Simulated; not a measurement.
## Nudged elastic band of CH6S3Si (part 2 of 2)

The same run, continued: CH6S3Si; RKS PBE0/def2-SVP. It belongs to a series of runs on one base structure; here: band between the two ends.

Geometry of the input (Å):
```
Si -1.4558  0.4397  0.8418
C  0.2483  0.9325  0.1729
S  1.6261  -0.0483  0.8532
S  1.3506  -1.9053  0.0128
S  2.1843  -1.8332  -1.8965
H  -1.4840  0.6667  2.3165
H  -2.5057  1.2852  0.1916
H  -1.7354  -0.9954  0.5489
H  0.3009  0.9122  -0.9285
H  0.4745  1.9695  0.4767
H  1.0615  -1.4807  -2.5688
```

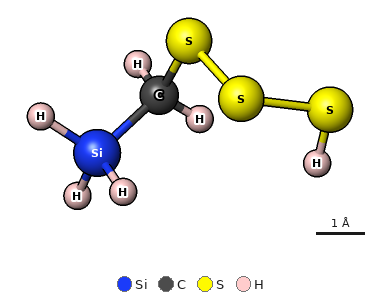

*The input geometry (ball-and-stick view, seen at a tilt).*

```
Total energy: -41486.99961373 eV, -1524.6191149061 hartree
Atom 0 at    -1.375955     0.379875     0.640381 Å, force    -0.010581     0.010468    -0.009472 eV/Å
Atom 1 at     0.404138     0.881703     0.232980 Å, force     0.018415     0.005858     0.021054 eV/Å
Atom 2 at     1.630063    -0.187122     1.032109 Å, force    -0.010208     0.014506    -0.004951 eV/Å
Atom 3 at     1.708181    -1.786720    -0.386099 Å, force     0.006610    -0.016562    -0.011295 eV/Å
Atom 4 at     1.519568    -1.037775    -2.348502 Å, force    -0.005385     0.003012     0.002060 eV/Å
Atom 5 at    -1.615603     0.525816     2.105355 Å, force    -0.003204    -0.000513     0.003531 eV/Å
Atom 6 at    -2.343945     1.231049    -0.116252 Å, force     0.006510    -0.002278     0.002004 eV/Å
Atom 7 at    -1.571318    -1.049984     0.252725 Å, force    -0.002125    -0.007868    -0.002710 eV/Å
Atom 8 at     0.609668     0.851835    -0.858153 Å, force    -0.007767    -0.006125    -0.011548 eV/Å
Atom 9 at     0.637359     1.904453     0.570095 Å, force     0.001656    -0.001284     0.003264 eV/Å
Atom 10 at     0.463243    -1.770128    -1.104038 Å, force     0.006079     0.000787     0.008063 eV/Å
Dipole moment:    -0.246388     0.133045     0.338761 e Å
this run last wrote the band of iteration 15 to [file]
```

## The last band as extended XYZ (Å, eV, eV/Å)
```
11
Properties=species:S:1:pos:R:3:forces:R:3 image=0 energy=-41489.02730
Si   -1.4558    0.4397    0.8418    0.0048   0.0005  -0.0026
C     0.2483    0.9325    0.1729   -0.0188  -0.0022  -0.0144
S     1.6261   -0.0483    0.8532    0.0076   0.0011   0.0036
S     1.3506   -1.9053    0.0128   -0.0005  -0.0011  -0.0039
S     2.1843   -1.8332   -1.8965   -0.0021   0.0001   0.0029
H    -1.4840    0.6667    2.3165    0.0008  -0.0008   0.0008
H    -2.5057    1.2852    0.1916    0.0013   0.0002   0.0008
H    -1.7354   -0.9954    0.5489   -0.0001   0.0001  -0.0011
H     0.3009    0.9122   -0.9285    0.0039   0.0040   0.0166
H     0.4745    1.9695    0.4767    0.0026  -0.0004  -0.0030
H     1.0615   -1.4807   -2.5688    0.0006  -0.0015   0.0002
11
Properties=species:S:1:pos:R:3:forces:R:3 image=1 energy=-41489.02501
Si   -1.4224    0.4033    0.7818    0.0044   0.0008  -0.0013
C     0.2830    0.9748    0.1815   -0.0063  -0.0031   0.0006
S     1.6962    0.0368    0.8436    0.0009  -0.0031   0.0018
S     1.4068   -1.8630    0.1077   -0.0037   0.0031  -0.0021
S     2.0575   -1.8498   -1.8721    0.0072  -0.0034  -0.0010
H    -1.4790    0.4973    2.2698    0.0012   0.0009   0.0025
H    -2.4631    1.2979    0.1858   -0.0025   0.0029   0.0036
H    -1.6908   -0.9999    0.3555   -0.0030   0.0030   0.0023
H     0.3548    1.0028   -0.9186   -0.0048   0.0001  -0.0006
H     0.4593    2.0072    0.5310    0.0004  -0.0004  -0.0023
H     0.8629   -1.5643   -2.4453    0.0063  -0.0009  -0.0034
11
Properties=species:S:1:pos:R:3:forces:R:3 image=2 energy=-41489.01370
Si   -1.3788    0.3671    0.7202    0.0103   0.0027  -0.0022
C     0.3383    0.9876    0.2072   -0.0057  -0.0011   0.0049
S     1.7624    0.0686    0.8674   -0.0077   0.0013  -0.0069
S     1.4579   -1.8432    0.1622   -0.0064  -0.0029  -0.0010
S     1.8770   -1.7965   -1.8778    0.0129  -0.0150   0.0039
H    -1.5192    0.4380    2.2037    0.0066  -0.0037   0.0066
H    -2.4006    1.2502    0.0770   -0.0082   0.0098   0.0132
H    -1.5992   -1.0336    0.2594   -0.0080   0.0075  -0.0004
H     0.4395    1.0478   -0.8897   -0.0125   0.0040  -0.0018
H     0.4779    2.0139    0.5894   -0.0026   0.0012  -0.0030
H     0.6103   -1.5570   -2.2984    0.0213  -0.0038  -0.0133
11
Properties=species:S:1:pos:R:3:forces:R:3 image=3 energy=-41488.98362
Si   -1.3473    0.3420    0.6797    0.0143   0.0109  -0.0001
C     0.3908    0.9606    0.2409   -0.0092  -0.0034  -0.0019
S     1.8115    0.0568    0.9217   -0.0063   0.0103  -0.0166
S     1.5437   -1.8426    0.1491   -0.0475   0.0028   0.0255
S     1.7046   -1.6445   -1.9157    0.0282  -0.0529  -0.0004
H    -1.5882    0.4585    2.1469    0.0159  -0.0116   0.0136
H    -2.3272    1.2004   -0.0569   -0.0077   0.0018   0.0234
H    -1.5366   -1.0727    0.2475    0.0028   0.0005  -0.0011
H     0.5237    1.0109   -0.8535   -0.0215   0.0207  -0.0113
H     0.5154    1.9915    0.6142   -0.0035   0.0111   0.0110
H     0.3751   -1.5179   -2.1533    0.0346   0.0099  -0.0421
11
Properties=species:S:1:pos:R:3:forces:R:3 image=4 energy=-41488.89787
Si   -1.3489    0.3442    0.6588    0.0332  -0.0120   0.0130
C     0.4173    0.9064    0.2635    0.0073   0.0078   0.0009
S     1.8249    0.0240    0.9927    0.0416   0.0743  -0.0514
S     1.7286   -1.8365    0.0575   -0.1290  -0.0099   0.0906
S     1.5691   -1.4336   -1.9732    0.0608  -0.1222   0.0507
H    -1.6416    0.5013    2.1123    0.0116  -0.0276   0.0237
H    -2.2868    1.2080   -0.1279    0.0200  -0.0176   0.0240
H    -1.5588   -1.0755    0.2485    0.0200  -0.0147   0.0099
H     0.5823    0.9175   -0.8288   -0.0339   0.0336   0.0023
H     0.5589    1.9471    0.5999   -0.0261   0.0313   0.0212
H     0.2204   -1.5599   -1.9828   -0.0056   0.0568  -0.1848
11
Properties=species:S:1:pos:R:3:forces:R:3 image=5 energy=-41488.64181
Si   -1.3696    0.3708    0.6400    0.0445  -0.0380   0.0210
C     0.4151    0.8707    0.2548    0.0075  -0.0070   0.0376
S     1.7547   -0.0634    1.0486    0.2031   0.2191  -0.0147
S     1.9036   -1.8253   -0.0958    0.1616   0.0034   0.2731
S     1.4668   -1.2647   -2.0490    0.0869  -0.2761   0.3380
H    -1.6438    0.5346    2.0958   -0.0150  -0.0276   0.0263
H    -2.3118    1.2378   -0.1398    0.0471  -0.0235   0.0173
H    -1.5886   -1.0514    0.2401   -0.0069  -0.0260   0.0085
H     0.6109    0.8642   -0.8333   -0.0299   0.0190   0.0362
H     0.6115    1.9049    0.5834   -0.0625   0.0253   0.0258
H     0.2167   -1.6353   -1.7242   -0.4364   0.1315  -0.7691
11
Properties=species:S:1:pos:R:3:forces:R:3 image=6 energy=-41487.81173
Si   -1.3765    0.3819    0.6367   -0.0049  -0.0340   0.0119
C     0.4044    0.8731    0.2391    0.0085  -0.0407   0.0629
S     1.6799   -0.1473    1.0386    0.3206   0.2788  -0.0360
S     1.8407   -1.8175   -0.2261    0.8356  -0.1133   0.9028
S     1.4219   -1.1465   -2.1964   -0.6198  -0.5758   0.8292
H    -1.6260    0.5367    2.0983   -0.0188  -0.0064   0.0167
H    -2.3351    1.2406   -0.1286    0.0161  -0.0137   0.0098
H    -1.5813   -1.0450    0.2462   -0.0212  -0.0189  -0.0025
H     0.6110    0.8550   -0.8479   -0.0508   0.0338   0.0460
H     0.6367    1.8979    0.5750   -0.0489  -0.0294   0.0313
H     0.3897   -1.6859   -1.4141   -0.4164   0.5195  -1.8721
11
Properties=species:S:1:pos:R:3:forces:R:3 image=7 energy=-41486.99959
Si   -1.3760    0.3799    0.6404   -0.0106   0.0105  -0.0095
C     0.4041    0.8817    0.2330    0.0184   0.0059   0.0211
S     1.6301   -0.1871    1.0321   -0.0102   0.0145  -0.0050
S     1.7082   -1.7867   -0.3861    0.0066  -0.0166  -0.0113
S     1.5196   -1.0378   -2.3485   -0.0054   0.0030   0.0021
H    -1.6156    0.5258    2.1054   -0.0032  -0.0005   0.0035
H    -2.3439    1.2310   -0.1163    0.0065  -0.0023   0.0020
H    -1.5713   -1.0500    0.2527   -0.0021  -0.0079  -0.0027
H     0.6097    0.8518   -0.8582   -0.0078  -0.0061  -0.0115
H     0.6374    1.9045    0.5701    0.0017  -0.0013   0.0033
H     0.4632   -1.7701   -1.1040    0.0061   0.0008   0.0081
11
Properties=species:S:1:pos:R:3:forces:R:3 image=8 energy=-41487.55329
Si   -1.3726    0.3749    0.6514    0.0155   0.0279  -0.0192
C     0.4004    0.8895    0.2264    0.0004   0.0119   0.0031
S     1.6066   -0.2098    1.0074   -0.1438  -0.1311  -0.0312
S     1.6822   -1.7223   -0.5862   -0.1512   0.1969  -0.7698
S     1.6739   -0.9413   -2.4316    0.6837   0.3316  -0.2735
H    -1.6005    0.5096    2.1195   -0.0012  -0.0016  -0.0040
H    -2.3603    1.2109   -0.0940   -0.0188   0.0016  -0.0032
H    -1.5583   -1.0602    0.2643    0.0051   0.0194  -0.0062
H     0.5965    0.8628   -0.8689    0.0064   0.0119  -0.0232
H     0.6309    1.9123    0.5629    0.0196   0.0190  -0.0182
H     0.3667   -1.8834   -0.8305   -0.4159  -0.4875   1.1454
11
Properties=species:S:1:pos:R:3:forces:R:3 image=9 energy=-41487.92381
Si   -1.3807    0.3863    0.6440   -0.0016   0.0043  -0.0063
C     0.3921    0.8884    0.2147    0.0024  -0.0008   0.0049
S     1.5882   -0.2546    0.9499   -0.0132  -0.0134  -0.0155
S     1.7071   -1.6764   -0.7269    0.0060   0.0054  -0.0355
S     1.6680   -0.7784   -2.4710    0.0015   0.0423  -0.0087
H    -1.6010    0.5080    2.1149   -0.0041   0.0016  -0.0041
H    -2.3794    1.2248   -0.0855   -0.0028   0.0100  -0.0023
H    -1.5690   -1.0458    0.2481   -0.0059   0.0092  -0.0089
H     0.5756    0.8858   -0.8846   -0.0006   0.0038  -0.0035
H     0.6524    1.8994    0.5659    0.0078  -0.0047   0.0015
H     0.4121   -2.0947   -0.5490    0.0104  -0.0578   0.0785
11
Properties=species:S:1:pos:R:3:forces:R:3 image=10 energy=-41487.93719
Si   -1.4082    0.4169    0.6449   -0.0028  -0.0003   0.0008
C     0.3798    0.8711    0.2299    0.0067  -0.0004   0.0008
S     1.5690   -0.2660    0.9672    0.0028  -0.0121  -0.0180
S     1.8233   -1.6319   -0.7708   -0.0086   0.0020   0.0136
S     1.4894   -0.7079   -2.4694   -0.0023  -0.0011   0.0020
H    -1.6439    0.5269    2.1147    0.0003  -0.0028   0.0005
H    -2.3638    1.3111   -0.0779   -0.0019   0.0024  -0.0006
H    -1.6438   -0.9982    0.2217   -0.0012  -0.0003  -0.0036
H     0.5456    0.8355   -0.8763    0.0015   0.0056   0.0084
H     0.6641    1.8878    0.5438   -0.0039   0.0024  -0.0058
H     0.6539   -2.3023   -0.5071    0.0096   0.0045   0.0018
```

## Summary

- outcome: converged
- highest image above the start: 2.028 eV
- highest image above the end: 0.938 eV
- hardware: 2 threads of Arm Neoverse V1, 24 GiB of memory available, shared host
- wall time: 8.9 min (CPU time 17 min)
- peak memory: 0.32 GiB

## Remarks

Whether the highest image is a saddle point, and of what order, was not checked.
